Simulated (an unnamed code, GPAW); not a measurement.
# STM contrast on C/Au(110)

What would a tunnelling microscope show on C/Au(110)?

Method: GPAW, PAW setups; slab in vacuum, in the first sound run; inputs show where later runs differ, in GPAW 26.7.0 and the unnamed code.

## 1. The structure

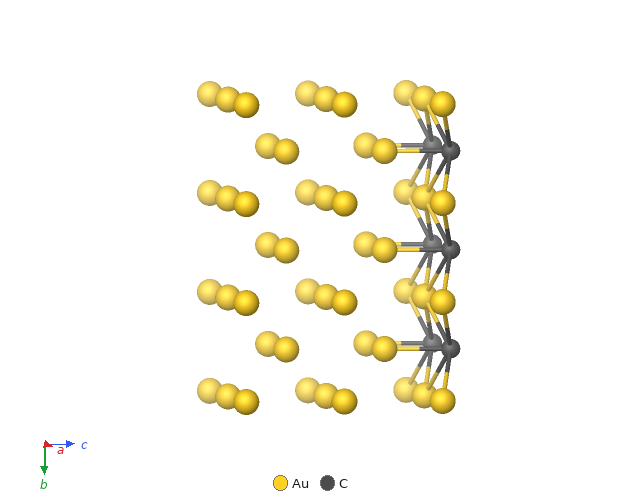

The starting structure, seen from the side, with the c axis across the page (gold yellow, carbon dark grey). 2×3×1 cells are drawn. Some periodic images of atoms are drawn too.

The cell holds 6 atoms: 5 Au and 1 C. Cell: a = 4.080 Å, b = 2.885 Å, c = 22.270 Å, α = 90.0°, β = 90.0°, γ = 90.0°. Vacuum lies along c.

## 2. Relaxation

The atoms are relaxed first, since the surface dipole, and with it the work function, follows the positions of the outer layers. The lowest 2 atoms are held at bulk positions and keep their forces.

File run.py:

```python
import json
import numpy as np
from ase import Atoms
from ase.constraints import FixAtoms
from ase.optimize import BFGS
from gpaw import GPAW, PW

slab = Atoms(
    ['Au', 'Au', 'Au', 'Au', 'Au', 'C'],
    positions=[
        [0.00000, 0.00000, 8.00000],
        [2.04000, 1.44250, 9.44250],
        [0.00000, 0.00000, 10.88500],
        [2.04000, 1.44250, 12.32749],
        [0.00000, 0.00000, 13.76999],
        [2.04000, 1.44250, 14.26999]],
    cell=[[4.08, 0.0, 0.0], [0.0, 2.885, 0.0], [0.0, 0.0, 22.26999]],
    pbc=[True, True, False])

slab.calc = GPAW(mode=PW(500), xc='PBE', kpts={'size': (8, 11, 1), 'gamma': True},
                 occupations={'name': 'fermi-dirac', 'width': 0.1}, nbands='160%',
                 convergence={'density': 0.0001}, maxiter=200,
                 poissonsolver={'dipolelayer': 'xy'},
                 symmetry={'tolerance': 1e-3, 'extra_ids': [1, 1, 0, 0, 0, 0]}, txt='slab.txt')
result = {}
slab.set_constraint(FixAtoms([0, 1]))
path = []
opt = BFGS(slab, maxstep=0.2)
opt.attach(lambda: path.append((slab.get_potential_energy(), slab.positions.tolist(), slab.get_forces().tolist())))
result['relaxed'] = bool(opt.run(fmax=0.05, steps=30))
result['path'] = path
energy = slab.get_potential_energy()
fermi = slab.calc.get_fermi_level()
v = slab.calc.get_electrostatic_potential().mean((0, 1)) - fermi
n = slab.calc.get_pseudo_density().mean((0, 1))
L = slab.cell[2, 2]
z = np.arange(len(v)) * L / len(v)
low, high = slab.positions[:, 2].min(), slab.positions[:, 2].max()
below, above = np.interp([low - 5.8, high + 5.8], z, v)
slopes = [np.interp(x, z, np.gradient(v, z)) for x in (low - 5.8, high + 5.8)]
eps = np.array([[slab.calc.get_eigenvalues(k, s) for k in range(len(slab.calc.get_ibz_k_points()))]
                for s in range(slab.calc.get_number_of_spins())]) - fermi
top, bottom = eps[eps < 0].max(), eps[eps > 0].min()
dipole = slab.get_dipole_moment()[2]
print(f'energy {energy:.4f} eV, Fermi level {fermi:.4f} eV, dipole {dipole:.5f} e A')
print(f'potential 5.8 A off the faces, from the Fermi level: lower {below:.4f} eV, upper {above:.4f} eV')
print(f'slope of the potential there: lower {slopes[0]:.5f}, upper {slopes[1]:.5f} eV/A')
print(f'nearest levels on the mesh: {top:.4f} and {bottom:.4f} eV')
print('magnetic moment', round(slab.get_magnetic_moment(), 3))
result.update(energy=energy, fermi=fermi, dipole=dipole, below=below, above=above, slopes=slopes, edges=[top, bottom],
              z=z.tolist(), v=v.tolist(), n=n.tolist(), positions=slab.positions.tolist(),
              forces=slab.get_forces(apply_constraint=False).tolist(), moments=slab.get_magnetic_moments().tolist())
json.dump(result, open('result.json', 'w'))
```

Started as:

```
> OMP_NUM_THREADS=1 OPENBLAS_NUM_THREADS=1 python run.py
```

Output:

```text
Step          Energy          fmax
BFGS:    0      -18.858194        1.955481
BFGS:    1      -18.963065        1.280150
BFGS:    2      -19.053152        1.040324
BFGS:    3      -19.088678        0.878373
BFGS:    4      -19.132246        0.971314
BFGS:    5      -19.197147        1.166196
BFGS:    6      -19.290603        1.162388
BFGS:    7      -19.378146        1.066614
BFGS:    8      -19.449207        0.910625
BFGS:    9      -19.487583        0.479493
BFGS:   10      -19.507025        0.423909
BFGS:   11      -19.513557        0.345075
BFGS:   12      -19.516792        0.277402
BFGS:   13      -19.527998        0.172764
BFGS:   14      -19.530836        0.118282
BFGS:   15      -19.531366        0.113771
BFGS:   16      -19.532643        0.127669
BFGS:   17      -19.534070        0.125979
BFGS:   18      -19.535648        0.093969
BFGS:   19      -19.536674        0.028022
energy -19.4932 eV, Fermi level -0.0764 eV, dipole -0.02930 e A
potential 5.8 A off the faces, from the Fermi level: lower 5.1222 eV, upper 5.5819 eV
slope of the potential there: lower -0.00014, upper 0.00010 eV/A
nearest levels on the mesh: -0.0163 and 0.0120 eV
magnetic moment 0.0
```

The job ended after 36 min (1 thread of Intel Xeon Platinum 8488C (Sapphire Rapids), shared host; peak memory 0.42 GiB).

The steps of the relaxation:

```csv
step,energy less that of the first step (eV),largest force (eV/Å)
1,0.0000,1.9555
2,-0.1044,1.2801
3,-0.1936,1.0403
4,-0.2285,0.8784
5,-0.2712,0.9713
6,-0.3345,1.1662
7,-0.4255,1.1624
8,-0.5111,1.0666
9,-0.5826,0.9106
10,-0.6235,0.4795
11,-0.6424,0.4239
12,-0.6485,0.3451
13,-0.6515,0.2774
14,-0.6620,0.1728
15,-0.6645,0.1183
16,-0.6650,0.1138
17,-0.6664,0.1277
18,-0.6681,0.1260
19,-0.6698,0.0940
20,-0.6709,0.0280
```

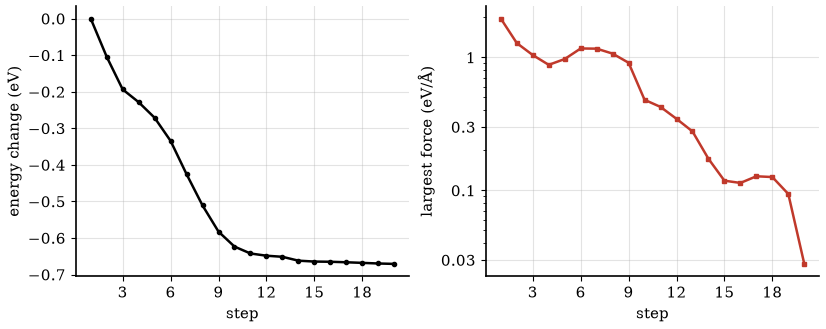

Energy and largest force along the relaxation.

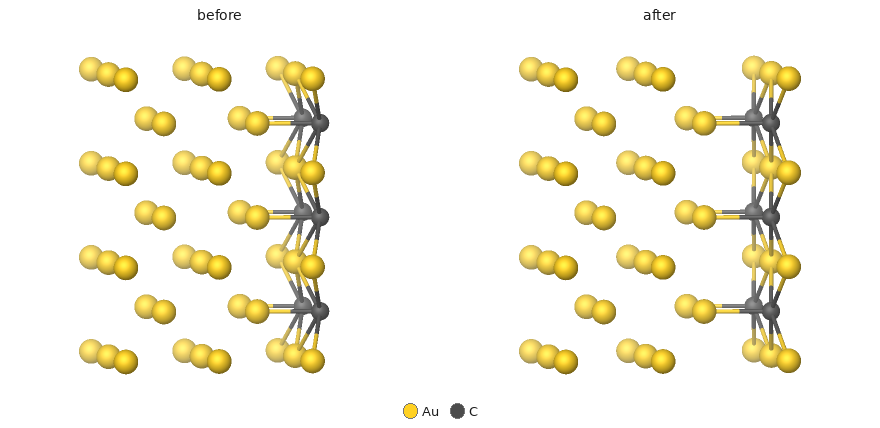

The structure before and after the relaxation, drawn at the same scale.

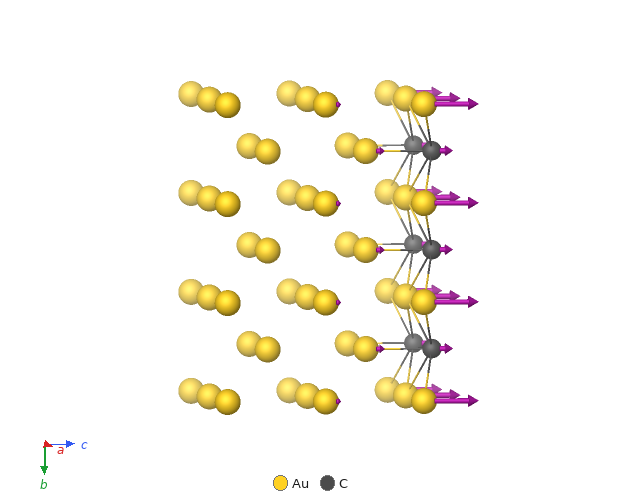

Displacements in the relaxation, exaggerated; the longest in the cell stands for 1.12 Å. 2×3×1 cells are drawn. Some periodic images of atoms are drawn too.

The atoms that moved most (Å):

```csv
atom,dx,dy,dz,length
Au5,0.000,0.000,1.117,1.117
C6,0.000,0.000,0.335,0.335
Au4,0.000,0.000,0.214,0.214
Au3,0.000,0.000,0.121,0.121
```

Final coordinates:

```xyz
6
Lattice="4.0800 0.0000 0.0000 0.0000 2.8850 0.0000 0.0000 0.0000 22.2700" Properties=species:S:1:pos:R:3
Au    0.0000    0.0000    8.0000
Au    2.0400    1.4425    9.4425
Au    0.0000    0.0000   11.0057
Au    2.0400    1.4425   12.5417
Au    0.0000    0.0000   14.8874
C     2.0400    1.4425   14.6053
```

Numbers from this step:

```yaml
dipole_along_the_normal: -0.02930 e·Å
levels_nearest_the_fermi_level_on_the_mesh: -0.01627, 0.01199 eV from the Fermi level
upper_work_function: 5.582 eV
lower_work_function: 5.122 eV
```

The electrostatic potential energy of an electron (without an applied field's), less the Fermi level, planar mean oscillates, so the rows of the table below give means over windows of 1.58 Å about each position, cut where the curve ends. Its maxima inside the range that stand out by 2 % of the span (Å: eV): 8.7: -5.82, 10.2: -4.39, 11.8: -4.94, 13.6: 1.68. Its minima: 8.0: -12.6, 9.5: -13.2, 11.0: -13.2, 12.5: -12.9, 14.8: -19.8.

Table of electrostatic potential energy of an electron (without an applied field's), less the Fermi level, planar mean by z; means over each step:

```csv
z (Å),"electrostatic potential energy of an electron (without an applied field's), less the Fermi level, planar mean (eV)"
0.79,5.15
2.37,5.12
3.95,5.12
5.53,5.04
7.11,-0.597
8.69,-9.65
10.27,-8.71
11.85,-9.02
13.43,-2.83
15.01,-10.6
16.59,4.86
18.17,5.58
19.75,5.58
21.33,5.57
```

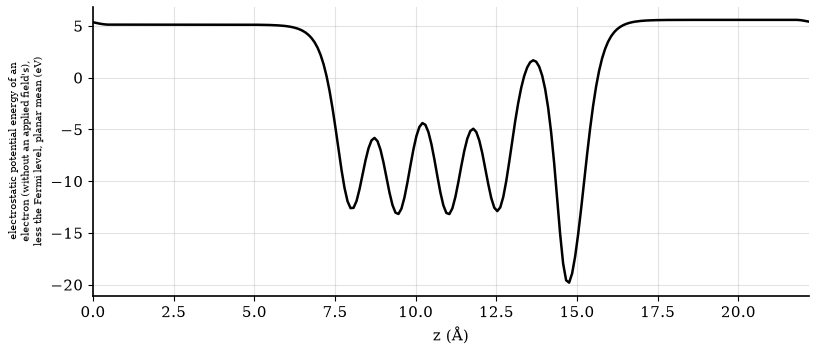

Electrostatic potential energy of an electron (without an applied field's), less the Fermi level, planar mean against z.

The pseudo valence density, planar mean oscillates, so the rows of the table below give means over windows of 1.48 Å about each position, cut where the curve ends. Its maxima inside the range that stand out by 2 % of the span (Å: e/Å³): 8.0: 0.812, 9.5: 0.837, 10.9: 0.824, 12.4: 0.793, 14.8: 1.01. Its minima: 8.7: 0.488, 10.2: 0.429, 11.7: 0.440, 13.5: 0.206.

Pseudo valence density, planar mean against z; means over each step:

```csv
z (Å),"pseudo valence density, planar mean (e/Å³)"
3.70,2.2e-5
5.18,0.00125
6.66,0.0853
8.14,0.600
9.62,0.617
11.10,0.610
12.58,0.563
14.06,0.467
15.54,0.434
17.02,0.00949
18.50,1.2e-4
19.98,1.6e-6
```

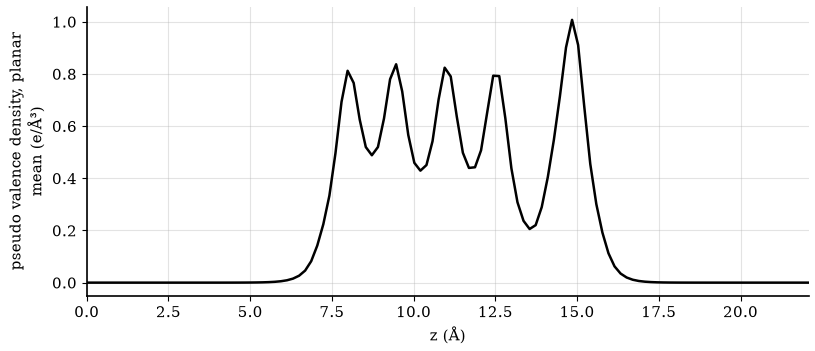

Pseudo valence density, planar mean against z.

The relaxation lowered the energy of the cell by 0.671 eV (energies extrapolated to zero smearing; the optimiser's log prints free energies). The largest force left on a free atom is 0.028 eV/Å.

## 3. The slab's potential

With the geometry fixed, the planar mean of the potential gives the vacuum level on each side.

run.py: that of step 2 with these lines changed.

```diff
@@ -3,4 +3,3 @@
 from ase import Atoms
-from ase.constraints import FixAtoms
-from ase.optimize import BFGS
+from ase.dft.stm import STM
 from gpaw import GPAW, PW
@@ -12,6 +11,6 @@
         [2.04000, 1.44250, 9.44250],
-        [0.00000, 0.00000, 10.88500],
-        [2.04000, 1.44250, 12.32749],
-        [0.00000, 0.00000, 13.76999],
-        [2.04000, 1.44250, 14.26999]],
+        [0.00000, 0.00000, 11.00574],
+        [2.04000, 1.44250, 12.54167],
+        [-0.00000, -0.00000, 14.88744],
+        [2.04000, 1.44250, 14.60534]],
     cell=[[4.08, 0.0, 0.0], [0.0, 2.885, 0.0], [0.0, 0.0, 22.26999]],
@@ -21,12 +20,6 @@
                  occupations={'name': 'fermi-dirac', 'width': 0.1}, nbands='160%',
-                 convergence={'density': 0.0001}, maxiter=200,
+                 convergence={'density': 1e-05}, maxiter=200,
                  poissonsolver={'dipolelayer': 'xy'},
-                 symmetry={'tolerance': 1e-3, 'extra_ids': [1, 1, 0, 0, 0, 0]}, txt='slab.txt')
+                 symmetry={'tolerance': 1e-3}, txt='slab.txt')
 result = {}
-slab.set_constraint(FixAtoms([0, 1]))
-path = []
-opt = BFGS(slab, maxstep=0.2)
-opt.attach(lambda: path.append((slab.get_potential_energy(), slab.positions.tolist(), slab.get_forces().tolist())))
-result['relaxed'] = bool(opt.run(fmax=0.05, steps=30))
-result['path'] = path
 energy = slab.get_potential_energy()
@@ -52,2 +45,16 @@
               forces=slab.get_forces(apply_constraint=False).tolist(), moments=slab.get_magnetic_moments().tolist())
+
+# Images need the states of the whole zone, up to time reversal
+slab.calc = slab.calc.fixed_density(symmetry={'point_group': False}, txt='states.txt', nbands='280%',
+                                    convergence={'bands': 'CBM+2.3'})
+stm = STM(slab)
+result['stm'] = []
+for bias in [-1.5, 2.0]:
+    height = high + 3.5
+    current = stm.get_averaged_current(bias, height)
+    x, y, h = stm.scan(bias, current)
+    i, f = divmod(height / L * stm.ldos.shape[2], 1)
+    I = abs((1 - f) * stm.ldos[:, :, int(i)] + f * stm.ldos[:, :, int(i) + 1])
+    print(f'bias {bias} V: mean current at 3.5 A {current:.4e}, corrugation {np.ptp(h):.4f} A')
+    result['stm'].append(dict(bias=bias, current=current, h=(h - high).tolist(), I=I.tolist()))
 json.dump(result, open('result.json', 'w'))
```

Output:

```text
energy -19.4932 eV, Fermi level -0.0766 eV, dipole -0.03024 e A
potential 5.8 A off the faces, from the Fermi level: lower 5.1222 eV, upper 5.5826 eV
slope of the potential there: lower -0.00003, upper 0.00002 eV/A
nearest levels on the mesh: -0.0161 and 0.0122 eV
magnetic moment 0.0
bias -1.5 V: mean current at 3.5 A 1.8623e-05, corrugation 0.3538 A
bias 2.0 V: mean current at 3.5 A 3.2686e-05, corrugation 0.2474 A
```

Wall time 6.1 min (1 thread); peak memory 0.95 GiB.

Numbers from this step:

```
dipole along the normal                    : -0.03024 e·Å
levels nearest the Fermi level on the mesh : -0.01610, 0.01218 eV from the Fermi level
upper work function                        : 5.583 eV
corrugation -1.5                           : 0.3538 Å
corrugation 2                              : 0.2474 Å
```

The electrostatic potential energy of an electron (without an applied field's), less the Fermi level, planar mean oscillates, so the rows of the table below give means over windows of 1.58 Å about each position, cut where the curve ends. Its maxima inside the range that stand out by 2 % of the span (Å: eV): 8.7: -5.82, 10.2: -4.39, 11.8: -4.94, 13.6: 1.68. Its minima: 8.0: -12.6, 9.5: -13.2, 11.0: -13.2, 12.5: -12.9, 14.8: -19.8.

Table of electrostatic potential energy of an electron (without an applied field's), less the Fermi level, planar mean by z; means over each step:

(Unchanged from step 2.)

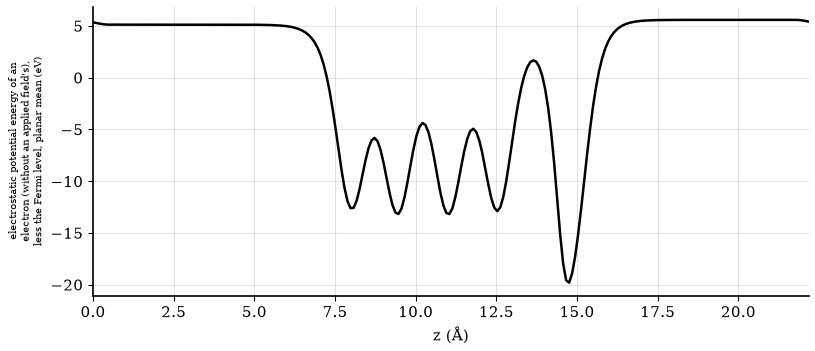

Electrostatic potential energy of an electron (without an applied field's), less the Fermi level, planar mean against z.

The pseudo valence density, planar mean oscillates, so the rows of the table below give means over windows of 1.48 Å about each position, cut where the curve ends. Its maxima inside the range that stand out by 2 % of the span (Å: e/Å³): 8.0: 0.812, 9.5: 0.837, 10.9: 0.824, 12.4: 0.793, 14.8: 1.01. Its minima: 8.7: 0.488, 10.2: 0.429, 11.7: 0.440, 13.5: 0.206.

The pseudo valence density, planar mean by z; means over each step:

```csv
z (Å),"pseudo valence density, planar mean (e/Å³)"
3.70,2.2e-5
5.18,0.00125
6.66,0.0853
8.14,0.600
9.62,0.617
11.10,0.610
12.58,0.563
14.06,0.467
15.54,0.434
17.02,0.00949
18.50,1.2e-4
19.98,1.6e-6
```

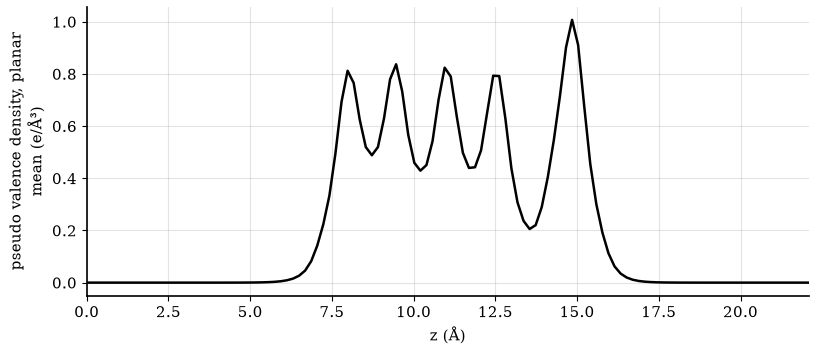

Pseudo valence density, planar mean against z.

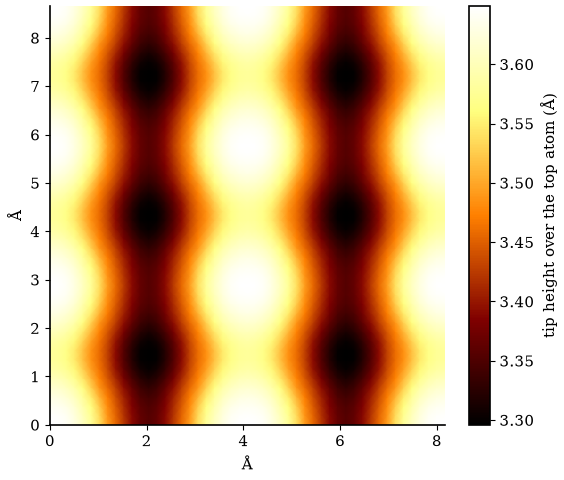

Tip height over the top atom over a1 and a2. Sample bias -1.5 V, constant current at the mean current 3.5 Å over the top atom. The cell is repeated, with its origin at the lower left corner.

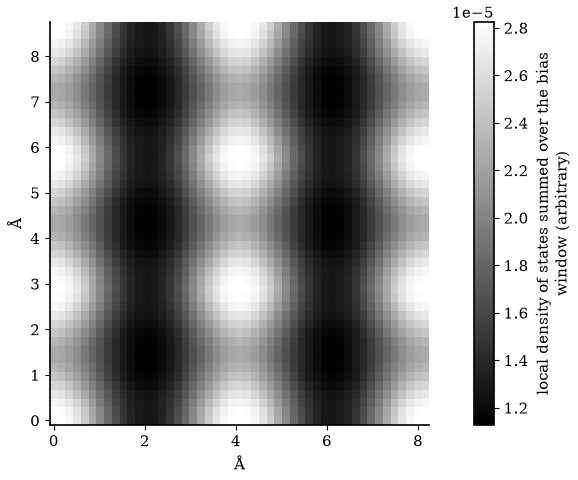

Local density of states summed over the bias window over a1 and a2. Sample bias -1.5 V, constant height 3.5 Å over the top atom. The cell is repeated, with its origin at the lower left corner.

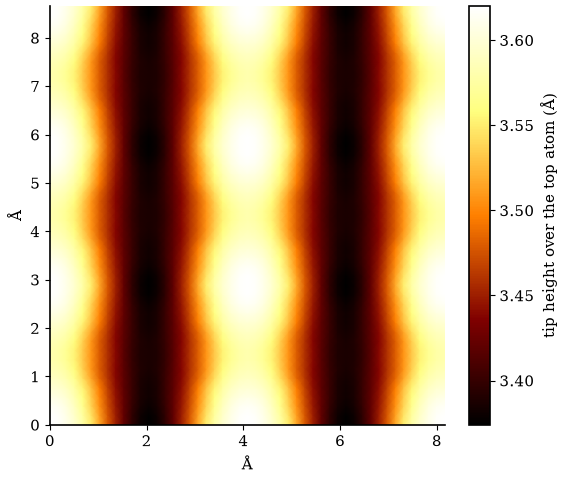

Tip height over the top atom over a1 and a2. Sample bias 2 V, constant current at the mean current 3.5 Å over the top atom. The cell is repeated, with its origin at the lower left corner.

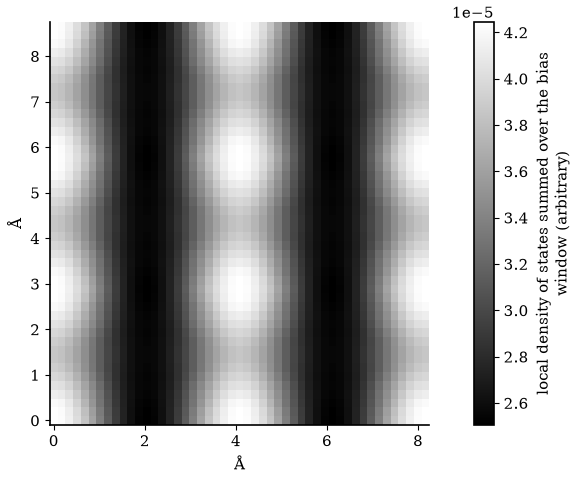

Local density of states summed over the bias window over a1 and a2. Sample bias 2 V, constant height 3.5 Å over the top atom. The cell is repeated, with its origin at the lower left corner.

Force by atom:

```csv
atom,x (eV/Å),y (eV/Å),z (eV/Å),size
Au1,0.0000,0.0000,0.0501,0.0501
Au2,0.0000,0.0000,-0.0166,0.0166
Au3,0.0000,0.0000,-0.0013,0.0013
Au4,0.0000,0.0000,0.0247,0.0247
Au5,0.0000,0.0000,-0.0313,0.0313
C6,0.0000,0.0000,-0.0257,0.0257
```

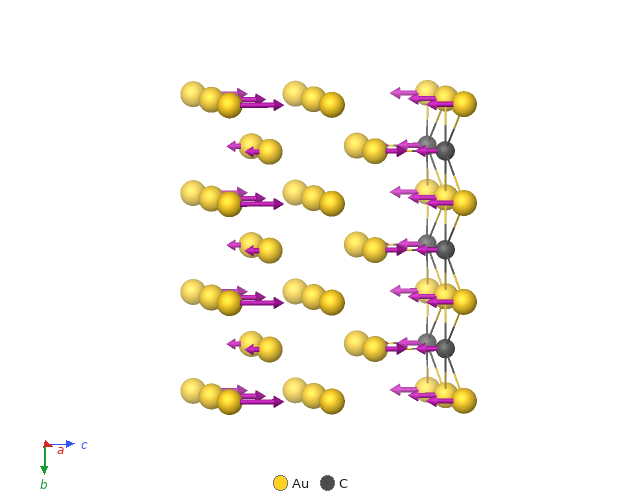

Force as arrows, the longest 0.0501 eV/Å. 2×3×1 cells are drawn. Some periodic images of atoms are drawn too.

The potential is flat to 2.5e-5 eV/Å where it is read, so the vacuum is wide enough.

[end of part 1 of 2]

[Logs are printed without paths, hosts, clocks, repeated set-up lines and the standing remarks that a program may print on its own settings, such as how far it seeks lower states.]

[Hosts, paths, dates, database ids (printed as entryN), source tags and the programs' standing remarks are cut or masked in the printed files.]
